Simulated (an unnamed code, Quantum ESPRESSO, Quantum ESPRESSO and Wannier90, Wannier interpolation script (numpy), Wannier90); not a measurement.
## Berry curvature and Hall response of 1T CrSe2 monolayer

How large a transverse current does the Berry curvature of 1T CrSe2 monolayer drive, and how does it follow the filling?

Program: Quantum ESPRESSO and Wannier90. Level of theory: PBE, plane waves, spinors with spin–orbit coupling; Wannier interpolation. Results are calculated unless marked as measured.

**1. The starting structure**

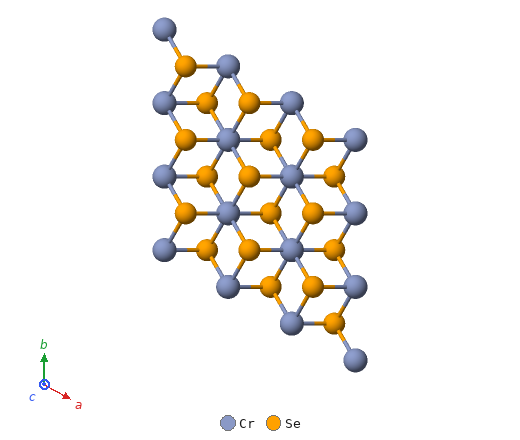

Start, viewed from above; chromium light blue, selenium orange. 3×3×1 cells are drawn. Some periodic images of atoms are drawn too.

The cell holds 3 atoms: 1 Cr and 2 Se. Cell: a = 3.553 Å, b = 3.553 Å, c = 15.990 Å, α = 90.0°, β = 90.0°, γ = 120.0°. own sheet built from covalent radii, 13 A of vacuum; start for a relaxation. Vacuum lies along c.

 

**2. Coarse relaxation**

The built sheet is only a guess, so atoms and in-plane cell are relaxed first, cheaply: no spin–orbit coupling and a coarse mesh. The height of the cell is held.

Input file input.yaml:

```yaml
crystal:
  lattice:
    - [3.55348, 0.0, 0.0]
    - [-1.77674, 3.077404, 0.0]
    - [0.0, 0.0, 15.99]
  atoms:
    - { symbol: Cr, position: [0.0, 0.0, 0.5], spin: 3.0 }
    - { symbol: Se, position: [0.33333333, 0.66666667, 0.59346164] }
    - { symbol: Se, position: [0.66666667, 0.33333333, 0.40653836] }
magnetization:
  spin_polarized: true
kpoints:
  mp_grid: { grid: [6, 6, 1] }
scf:
  occupations: { method: fermi_dirac, width: 0.05 }
  max_iter: 100
  lower_state_search: "off"
hamiltonian:
  xc: pbe
  pseudopotentials: { kind: paw, paw: { folder: soft_1 } }
relax:
  adjacent_minimum: "off"
  f_tol: 0.05
  max_steps: 40
  cell: { fix: [c, alpha, beta] }
```

Started as:

```sh
$ dft run input.yaml --threads 4 --pin off --max-ram 10240MiB --backend cpu --events-out ev --progress --plain --runs-dir out
```

Numbers of over 12 decimals in the logs are rounded to 6 here.

Output:

```text
Engine: dft, aarch64-unknown-linux-gnu
Pseudopotentials: kind: paw
Pseudopotential: Cr, paw, valence charge 14, recommended cutoff 420 eV (normal), soft_1/Cr.paw
Pseudopotential: Se, paw, valence charge 16, recommended cutoff 420 eV (normal), soft_1/Se.paw
Functional definition: PBE
  parameter kappa = 0.804
  parameter beta = 0.066725
[...]
F+E_penalty+E_count = -14317.25503595 eV   max|allowed force component| = 2.004e-3 eV/Å   (the final SCF, on the basis selected at the relaxed cell)
  cell:  # Å, volume = 164.8300 Å³
    - [3.450076, 0, 0]
    - [-1.725038, 2.987853, 0]
    - [0, 0, 15.99]
  atoms:
    - { symbol: Cr, position: [0, 0, 0.500000] }
    - { symbol: Se, position: [0.333333, 0.666667, 0.593419] }
    - { symbol: Se, position: [0.666667, 0.333333, 0.406581] }
[key lines of the parts left out:]
SCF converged after 8 iterations
Magnetization: 2.1199 μB (24.0600 up, 21.9400 down)
Free energy (F): -14317.255036 eV
Fermi energy:    0.095009 eV
P = ⅓ Tr σ = 0.0037 GPa (0.037 kbar)
```

Wall time 6.6 s (4 threads of Arm Neoverse V2, shared host); peak memory 0.48 GiB; 22 s of CPU time.

Step by step:

```
step  energy less that of the first step (eV)  largest force component (eV/Å)  pressure (GPa)  volume (Å³)
   1                                   0.0000                          0.3905           -1.55       174.86
   2                                  -0.0586                          0.0355           -0.09       166.45
   3                                  -0.0596                          0.0477           -0.02       164.00
  4*                                  -0.0588                          0.0472           -0.01       164.00
   5                                  -0.0593                          0.0020            0.00       164.83
  6*                                  -0.0594                          0.0020            0.00       164.83
```

Relaxation steps marked * repeat the geometry before them on a plane-wave basis chosen anew for their cell, so energy and pressure can jump there.

Forces are held to the 12 operations that the run works with; a distortion that breaks them can't arise in this run.

```
cell as run  before  after  change
      a (Å)   3.553  3.450  -2.9 %
      b (Å)   3.553  3.450  -2.9 %
```

The relaxed structure:

```xyz
3
Lattice="3.4501 0.0000 0.0000 -1.7250 2.9879 0.0000 0.0000 0.0000 15.9900" Properties=species:S:1:pos:R:3
Cr    0.0000    0.0000    7.9950
Se    0.0000    1.9919    9.4888
Se    1.7250    0.9960    6.5012
```

**3. Relaxation**

A finer mesh and a tighter force limit finish the relaxation; a new start also renews the basis for the changed cell.

input.yaml, the sections that differ from step 2:

```yaml
crystal:
  lattice:
    - [3.4500758314, 0.0, 0.0]
    - [-1.7250379157, 2.9878533149, 0.0]
    - [0.0, 0.0, 15.99]
  atoms:
    - { symbol: Cr, position: [0.0, 0.0, 0.5], spin: 3.0 }
    - { symbol: Se, position: [0.3333333333, 0.6666666667, 0.5934189645] }
    - { symbol: Se, position: [0.6666666667, 0.3333333333, 0.4065810355] }
kpoints:
  mp_grid: { grid: [8, 8, 1] }
relax:
  adjacent_minimum: "off"
  f_tol: 0.01
  max_steps: 60
  cell: { fix: [c, alpha, beta] }
# magnetization, scf, hamiltonian: as in step 2
```

Output:

```text
[...]
Crystal: 3 atoms, lattice volume = 164.830 Å³
Basis set: ecut = 420 eV, 3209 PW (Γ), exchange–correlation on 48×48×216 points (8 copies of the dense FFT grid, shifted against one another)
Bands: 30, of which v1, the nominal top of the filled ones, is band 23 counted from 1 (22 counted from 0)
Symmetry: 12 space group operations
[...]
P = ⅓ Tr σ = 0.0073 GPa (0.073 kbar)
--- Relaxed structure (2 steps of the walk, 2 accepted, 1 SCFs on fresh bases) ---
[...]
cell:  # Å, volume = 165.1720 Å³
    - [3.453653, 0, 0]
    - [-1.726827, 2.990951, 0]
    - [0, 0, 15.99]
  atoms:
    - { symbol: Cr, position: [0, 0, 0.500000] }
    - { symbol: Se, position: [0.333333, 0.666667, 0.593343] }
    - { symbol: Se, position: [0.666667, 0.333333, 0.406657] }
[key lines of the parts left out:]
SCF converged after 8 iterations
Magnetization: 2.2244 μB (24.1122 up, 21.8878 down)
Free energy (F): -14317.257675 eV
Fermi energy:    0.073046 eV
```

Wall time 4 s (4 threads); peak memory 0.5 GiB.

Step by step:

```
step  energy less that of the first step (eV)  largest force component (eV/Å)  pressure (GPa)  volume (Å³)
   1                                   0.0000                          0.0070            0.05       164.83
   2                                   0.0000                          0.0026            0.01       165.17
  3*                                  -0.0001                          0.0026            0.01       165.17
```

Relaxation steps marked * repeat the geometry before them on a plane-wave basis chosen anew for their cell, so energy and pressure can jump there.

The run keeps the 12 symmetry operations that it works with, so distortions that break them were not tested.

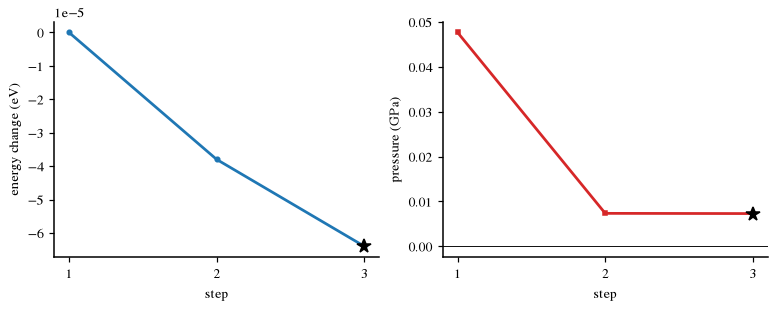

Energy and pressure along the relaxation. Stars mark steps on a basis chosen anew.

```
cell as run  before  after  change
      a (Å)   3.450  3.454  +0.1 %
      b (Å)   3.450  3.454  +0.1 %
```

The relaxed structure:

```xyz
3
Lattice="3.4537 0.0000 0.0000 -1.7268 2.9910 0.0000 0.0000 0.0000 15.9900" Properties=species:S:1:pos:R:3
Cr    0.0000    0.0000    7.9950
Se    0.0000    1.9940    9.4876
Se    1.7268    0.9970    6.5024
```

The net moment goes from 2.12 to 2.22 μB between the two meshes, so the state isn't converged in the mesh.

The relaxations use PAW potentials, the runs below norm-conserving ones.

**4. Self-consistent run**

Without spin–orbit coupling the anomalous Hall conductivity of a collinear magnet vanishes, so the run uses two-component states. It also sets the energy scale for the windows of the Wannier step. With the coupling on, the direction of the moments lowers the symmetry and decides which components may be finite.

Starting order: parallel moments, majority spin along (0.00, 0.00, 1.00).

Input file scf.in:

```
&control
  calculation = 'scf', prefix = 'w', outdir = './tmp', pseudo_dir = './pseudo'
/
&system
  ibrav = 0, nat = 3, ntyp = 2
  ecutwfc = 80
  occupations = 'smearing', smearing = 'gauss', degauss = 0.009996
  nbnd = 59
  noncolin = .true., lspinorb = .true.
  starting_magnetization(1) = 0.321, angle1(1) = 0.0000, angle2(1) = 0.0000
/
&electrons
  conv_thr = 1e-09, mixing_beta = 0.4, mixing_mode = 'TF', electron_maxstep = 100
/
CELL_PARAMETERS angstrom
 3.45365304 -0.00000000 0.00000000
 -1.72682652 2.99095127 -0.00000000
 0.00000000 0.00000000 15.99000000
ATOMIC_SPECIES
 Cr 1.0 Cr.upf
 Se 1.0 Se.upf
ATOMIC_POSITIONS crystal
 Cr -0.00000000 0.00000000 0.50000000
 Se 0.33333333 0.66666667 0.59334276
 Se 0.66666667 0.33333333 0.40665724
K_POINTS automatic
 7 7 1 0 0 0
```

Started as:

```sh
$ OMP_NUM_THREADS=1 mpirun -n 4 pw.x -nk 4 -in scf.in > scf.out
```

Output:

```text
[excerpt: banner, timings and solver notes left out]
Program PWSCF v.7.5 starts
     bravais-lattice index     =            0
     lattice parameter (alat)  =       6.5265  a.u.
     unit-cell volume          =    1114.6361 (a.u.)^3
     number of atoms/cell      =            3
     number of atomic types    =            2
     number of electrons       =        46.00
     number of Kohn-Sham states=           59
     kinetic-energy cutoff     =      80.0000  Ry
     charge density cutoff     =     320.0000  Ry
     scf convergence threshold =      1.0E-09
     mixing beta               =       0.4000
     number of iterations used =            8  TF        mixing
     Exchange-correlation= PBE
                           (   1   4   3   4   0   0   0)
     Noncollinear calculation with spin-orbit
     celldm(1)=   6.526458  celldm(2)=   0.000000  celldm(3)=   0.000000
     celldm(4)=   0.000000  celldm(5)=   0.000000  celldm(6)=   0.000000
     crystal axes: (cart. coord. in units of alat)
               a(1) = (   1.000000  -0.000000   0.000000 )
               a(2) = (  -0.500000   0.866025  -0.000000 )
               a(3) = (   0.000000   0.000000   4.629880 )
     reciprocal axes: (cart. coord. in units 2 pi/alat)
               b(1) = (  1.000000  0.577350 -0.000000 )
               b(2) = (  0.000000  1.154701 -0.000000 )
               b(3) = (  0.000000  0.000000  0.215988 )
     PseudoPot. # 1 for Cr read from file:
     ./pseudo/Cr.upf
     Pseudo is Norm-conserving + core correction, Zval = 14.0
     Generated using ONCVPSP code by D. R. Hamann
     PseudoPot. # 2 for Se read from file:
     ./pseudo/Se.upf
     Pseudo is Norm-conserving + core correction, Zval = 16.0
     Generated using ONCVPSP code by D. R. Hamann
     atomic species   valence    mass     pseudopotential
     Cr               14.00     1.00000     Cr( 1.00)
     Se               16.00     1.00000     Se( 1.00)
     12 Sym. Ops., with inversion, found
   Cartesian axes
     site n.     atom                  positions (alat units)
         1        Cr     tau(   1) = (   0.0000000   0.0000000   2.3149401  )
         2        Se     tau(   2) = (  -0.0000000   0.5773503   2.7471059  )
         3        Se     tau(   3) = (   0.5000000   0.2886751   1.8827743  )
     number of k points=     8  Gaussian smearing, width (Ry)=  0.0100
                       cart. coord. in units 2pi/alat
        k(    1) = (   0.0000000   0.0000000   0.0000000), wk =   0.0204082
[... cut ...]
     2.0702   2.5892   2.7761   2.9153   3.3142   3.9373   6.6405   6.8807
     7.4588   7.5105   7.7682
          k = 0.1429 0.5774 0.0000 ( 13462 PWs)   bands (ev):
   -72.2227 -69.4547 -47.4938 -47.4933 -47.4576 -47.4570 -47.4160 -47.4154
   -47.4057 -47.4049 -46.6212 -46.6208 -46.5670 -46.5661 -46.5531 -46.5520
   -46.5282 -46.5263 -46.5139 -46.5131 -46.5054 -46.5048 -44.0525 -43.7001
   -43.2976 -41.0813 -40.7531 -40.4890 -11.8330 -11.8046 -11.6619 -11.6479
    -4.7852  -4.5418  -3.8003  -3.7651  -2.6266  -2.3949  -2.0434  -1.9021
    -1.8261  -1.5962  -1.4679  -1.4171  -0.3480  -0.1145   0.1099   1.8690
     2.3112   2.6883   2.7728   2.9732   3.5139   4.0121   6.4477   6.8299
     7.2186   7.3175   8.6441
          k = 0.2857 0.4949 0.0000 ( 13425 PWs)   bands (ev):
   -72.2226 -69.4545 -47.4936 -47.4934 -47.4575 -47.4571 -47.4159 -47.4155
   -47.4055 -47.4051 -46.6211 -46.6208 -46.5668 -46.5661 -46.5529 -46.5522
   -46.5279 -46.5267 -46.5137 -46.5133 -46.5052 -46.5049 -44.0532 -43.6998
   -43.2986 -41.0820 -40.7528 -40.4902 -11.8216 -11.7080 -11.6575 -11.5409
    -4.1942  -3.9748  -3.8579  -3.6297  -3.2525  -2.9935  -2.4116  -2.2593
    -2.1055  -1.8010  -1.7174  -1.4254  -0.3314  -0.0182   0.2322   1.9377
     2.4398   2.6001   2.6725   2.8155   3.2200   3.7881   6.9773   7.3895
     7.4690   7.7278   8.3362
     the Fermi energy is     0.3479 ev
!    total energy              =    -662.94647700 Ry
     estimated scf accuracy    <          9.7E-10 Ry
     smearing contrib. (-TS)   =      -0.00168538 Ry
     internal energy E=F+TS    =    -662.94479162 Ry
     The total energy is F=E-TS. E is the sum of the following terms:
     one-electron contribution =   -2172.56483909 Ry
     hartree contribution      =    1081.92173487 Ry
     xc contribution           =    -123.24888901 Ry
     ewald contribution        =     550.94720163 Ry
     total magnetization       =     0.00    -0.00     2.26 Bohr mag/cell
     absolute magnetization    =     3.19 Bohr mag/cell
     convergence has been achieved in  33 iterations
     XML data file, charge density, pseudopotentials, collected wavefunctions
     Called by init_run:
     Called by electrons:
     Called by c_bands:
     Called by *egterg:
     Called by h_psi:
     General routines
     Parallel routines
=------------------------------------------------------------------------------=
   JOB DONE.
=------------------------------------------------------------------------------=
=------------------------------------------------------------------------------=
   JOB DONE.
=------------------------------------------------------------------------------=
```

This step gave:

```yaml
fermi_energy: 0.3479 eV
magnetization: 0, 0, 2.26 μB
absolute_magnetization: 3.19 μB
```

Spin moment in the sphere by atom:

```
atom  x (μB)  y (μB)  z (μB)  size
 Cr1    0.00    0.00    2.46  2.46
 Se2    0.00    0.00   -0.16  0.16
 Se3    0.00    0.00   -0.16  0.16
```

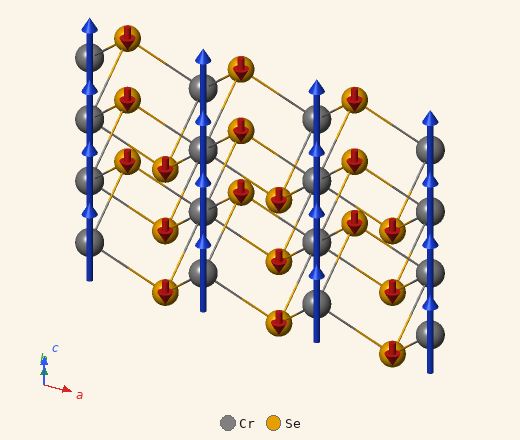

Spin moment in the sphere as arrows, the longest 2.46 μB. Each arrow also spans its atom, so small moments look longer than they are. The two directions have two colours. 3×3×1 cells are drawn. Some periodic images of atoms are drawn too.

The run ends ferromagnetic, in the typed pattern.

**5. Reference path**

A path that lies mostly off the mesh serves as the test of the interpolation.

Input file bands.in:

```
&control
  calculation = 'bands', prefix = 'w', outdir = './tmp', pseudo_dir = './pseudo', verbosity = 'low'
/
&system
  ibrav = 0, nat = 3, ntyp = 2
  ecutwfc = 80
  occupations = 'smearing', smearing = 'gauss', degauss = 0.009996
  nbnd = 59
  noncolin = .true., lspinorb = .true.
  starting_magnetization(1) = 0.321, angle1(1) = 0.0000, angle2(1) = 0.0000
/
&electrons
  conv_thr = 1e-09, mixing_beta = 0.4, mixing_mode = 'TF', electron_maxstep = 100, diago_full_acc = .true.
/
CELL_PARAMETERS angstrom
 3.45365304 -0.00000000 0.00000000
 -1.72682652 2.99095127 -0.00000000
 0.00000000 0.00000000 15.99000000
ATOMIC_SPECIES
 Cr 1.0 Cr.upf
 Se 1.0 Se.upf
ATOMIC_POSITIONS crystal
 Cr -0.00000000 0.00000000 0.50000000
 Se 0.33333333 0.66666667 0.59334276
 Se 0.66666667 0.33333333 0.40665724
K_POINTS crystal_b
4
 0.00000000 0.00000000 0.00000000 10
 0.50000000 0.00000000 0.00000000 10
 0.33333333 0.33333333 0.00000000 10
 0.00000000 0.00000000 0.00000000 10
```

Started as:

```sh
$ OMP_NUM_THREADS=1 mpirun -n 4 pw.x -nk 4 -in bands.in > bands.out
```

Output:

```text
[excerpt: banner, timings and solver notes left out]
[banner, memory and clock lines left out]
     bravais-lattice index     =            0
     lattice parameter (alat)  =       6.5265  a.u.
     unit-cell volume          =    1114.6361 (a.u.)^3
     number of atoms/cell      =            3
     number of atomic types    =            2
     number of electrons       =        46.00
     number of Kohn-Sham states=           59
     kinetic-energy cutoff     =      80.0000  Ry
     charge density cutoff     =     320.0000  Ry
     Exchange-correlation= PBE
[...]
-47.4051 -47.4050 -46.6224 -46.6218 -46.5684 -46.5669 -46.5520 -46.5517
   -46.5265 -46.5259 -46.5137 -46.5135 -46.5054 -46.5052 -44.0321 -43.7073
   -43.2753 -41.0577 -40.7611 -40.4631 -13.5231 -13.4280 -12.4974 -12.3211
    -4.3527  -4.0132  -2.3245  -2.2612  -1.4691  -1.3154  -0.9230  -0.8476
    -0.8335  -0.7985  -0.3837   0.9334   1.1426   1.2601   1.4705   1.8227
     1.8238   2.1580   3.2502   3.4797   4.0940   4.2577   5.0665   5.1531
     5.7390   5.7526   6.5072
     XML data file, pseudopotentials, collected wavefunctions
```

Hardware: 4 MPI ranks.

**6. Non-self-consistent run**

This interface needs every point of a uniform mesh, without symmetry, and many empty states for the outer window.

Input file nscf.in:

```
&control
  calculation = 'nscf', prefix = 'w', outdir = './tmp', pseudo_dir = './pseudo', verbosity = 'low'
/
&system
  ibrav = 0, nat = 3, ntyp = 2
  ecutwfc = 80
  occupations = 'smearing', smearing = 'gauss', degauss = 0.009996
  nbnd = 122
  noncolin = .true., lspinorb = .true.
  starting_magnetization(1) = 0.321, angle1(1) = 0.0000, angle2(1) = 0.0000
  nosym = .true., noinv = .true.
/
&electrons
  conv_thr = 1e-09, mixing_beta = 0.4, mixing_mode = 'TF', electron_maxstep = 100, diago_full_acc = .true.
/
CELL_PARAMETERS angstrom
 3.45365304 -0.00000000 0.00000000
 -1.72682652 2.99095127 -0.00000000
 0.00000000 0.00000000 15.99000000
ATOMIC_SPECIES
 Cr 1.0 Cr.upf
 Se 1.0 Se.upf
ATOMIC_POSITIONS crystal
 Cr -0.00000000 0.00000000 0.50000000
 Se 0.33333333 0.66666667 0.59334276
 Se 0.66666667 0.33333333 0.40665724
K_POINTS crystal
25
 0.0000000000 0.0000000000 0.0000000000 0.04000000
 0.0000000000 0.2000000000 0.0000000000 0.04000000
 0.0000000000 0.4000000000 0.0000000000 0.04000000
 ... (the rest of the uniform mesh)
```

Started as:

```sh
$ OMP_NUM_THREADS=1 mpirun -n 4 pw.x -nk 4 -in nscf.in > nscf.out
```

Output:

```text
[excerpt: banner, timings and solver notes left out]
[banner, memory and clock lines left out]
     bravais-lattice index     =            0
     lattice parameter (alat)  =       6.5265  a.u.
     unit-cell volume          =    1114.6361 (a.u.)^3
     number of atoms/cell      =            3
     number of atomic types    =            2
     number of electrons       =        46.00
     number of Kohn-Sham states=          122
     kinetic-energy cutoff     =      80.0000  Ry
     charge density cutoff     =     320.0000  Ry
[...]
15.2823  15.3010  15.6672  15.7317  16.1985  16.2867  16.6139  16.6327
    17.2310  17.2365  17.8779  17.9157  17.9965  18.0576  18.3248  18.4180
    19.0364  19.1074  19.4521  19.4666  19.5481  19.6075  20.0089  20.2430
    20.8320  20.8875  21.0449  21.1133  22.0676  22.0904  22.3455  22.6135
    23.0371  23.1052
     the Fermi energy is     0.2707 ev
     (compare with:     0.3479 eV, computed in scf)
     XML data file, pseudopotentials, collected wavefunctions
```

**7. Overlaps, projections and spin matrices**

Overlaps between neighbouring points give spreads and the position operator; the spin matrices serve the spin current.

Input file pw2wan.in:

```
&inputpp
  outdir = './tmp', prefix = 'w', seedname = 'w'
  write_mmn = .true., write_amn = .true., write_spn = .true., spn_formatted = .true.
/
```

Started as:

```sh
$ OMP_NUM_THREADS=1 mpirun -n 4 pw2wannier90.x -in pw2wan.in > pw2wannier90.out
```

Output:

```text
[excerpt: banner, timings and solver notes left out]
[banner, memory and clock lines left out]
     Reading nscf_save data
     ./tmp/w.save/
     IMPORTANT: XC functional enforced from input :
     Exchange-correlation= PBE
                           (   1   4   3   4   0   0   0)
     Any further DFT definition will be discarded
     Please, verify this is what you really want
     Reading collected, re-writing distributed wavefunctions
      Spin CASE ( non-collinear )
  Wannier mode is: standalone
  -----------------
  *** Reading nnkp
  -----------------
[...]
0.000000    0.000000    2.314940  2  1  1    1.000000
[... cut ...]
  *** Compute  A projections
  Number of local k points =       25
  AMN calculated
  ---------------
  *** Compute  M
  ---------------
  Number of local k points =       25
  MMN calculated
  ------------------
  *** Compute  Spin
  ------------------
  Number of local k points =       25
  SPIN calculated
  *** Orbital terms are not computed
  *** SHC terms are not computed
  ----------------
  *** Write bands
  ----------------
  *** Plot info is not printed
  *** Parity info is not printed
  ------------
  *** Stop pp
  ------------
     Internal routines:
     Internal routines:
```

Hardware: 4 MPI ranks.

(Part 1 of 3 ends here.)

[Logs and program files are shortened in this print: banners, set-up blocks, solver, clock and traceback lines can be left out without a mark of their own.]

[Logs are printed without paths, hosts, clocks, repeated set-up lines and the standing remarks that a program may print on its own settings, such as how far it seeks lower states.]

[Hosts, paths, dates, database ids (printed as entryN), source tags and the programs' standing remarks are cut or masked in the printed files.]

[Where a cell is said to come from a database of computed structures, the database is the Materials Project.]

[Lattice constants of own cells that a recipe calls measured were typed without a cited source.]
